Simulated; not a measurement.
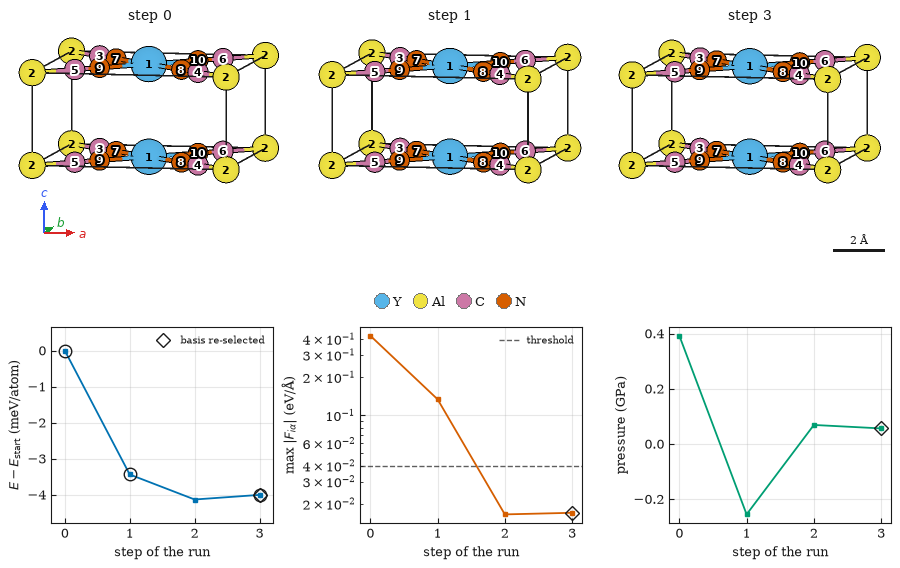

Frames of a relaxation of crystalline YAlC4N4 (a generated structure, set up in P4/mmm) (coarse preliminary run), marked on the history of the run. Style: ball-and-stick. Shown: the cell of the calculation, slightly off an axis.

Level of theory: DFT PBE, scalar-relativistic, plane waves, PAW. Settings: plane-wave cutoff 420 eV; k-point mesh 2 × 2 × 6; occupations gaussian; smearing width 0.1 eV; no spin polarisation; cell and atoms relaxed; force threshold 0.04 eV/Å; at most 70 steps.

What happens along the run?

Over 2 accepted moves (3 points after the start) the energy falls by 4.0 meV per atom. Largest force component: 0.43 eV/Å at the start, 0.017 eV/Å at the end. The pressure goes from 0.39 to 0.06 GPa. At 1 point the geometry stayed and the basis and grid were re-selected for the new cell (energy shift of 0.1 meV per atom at most each time). The largest moves relative to the cell, 0.021 Å, are those of N7, N8, N9 and N10. N9 goes along [−1 −1 0]. By element the largest moves are N 0.021 Å, C 0.008 Å. Y and Al stay in place. The drawn cell changes as follows: a = b 7.771 → 7.834 Å (+0.8 %), c 3.664 → 3.577 Å (−2.4 %); the volume changes by −0.8 %. Near-neighbour distances that change, for instance: Y1–Y1 3.664 → 3.577 Å, Y1–N10 2.321 → 2.361 Å, Al2–C3 2.000 → 2.008 Å, C3–N7 1.174 → 1.170 Å. The space group stays P4/mmm (No. 123). Cost: 9.2 s on 1 thread of AMD EPYC 9R45 96-Core Processor (Zen 5), with other jobs on the host, peak memory 0.55 GiB. Energy changes below include the shifts from bases selected anew. From step 0 to 1: N atoms move most (0.03 Å), volume −0.2 %, energy −3.4 meV per atom. From step 1 to 3: volume −0.6 %, energy −0.6 meV per atom.

```tsv
step	E − E(0), meV/atom	largest force component, eV/Å	pressure, GPa	volume, Å³/atom	note
0	0.00	0.4254	0.39	22.130	
1	-3.44	0.1339	-0.26	22.087	
2	-4.13	0.0165	0.07	21.954	
3	-4.00	0.0170	0.06	21.954	same geometry, new basis
```

Limits of the set-up: without a dispersion correction the spacing of layers or molecules that only dispersion holds together is unreliable.
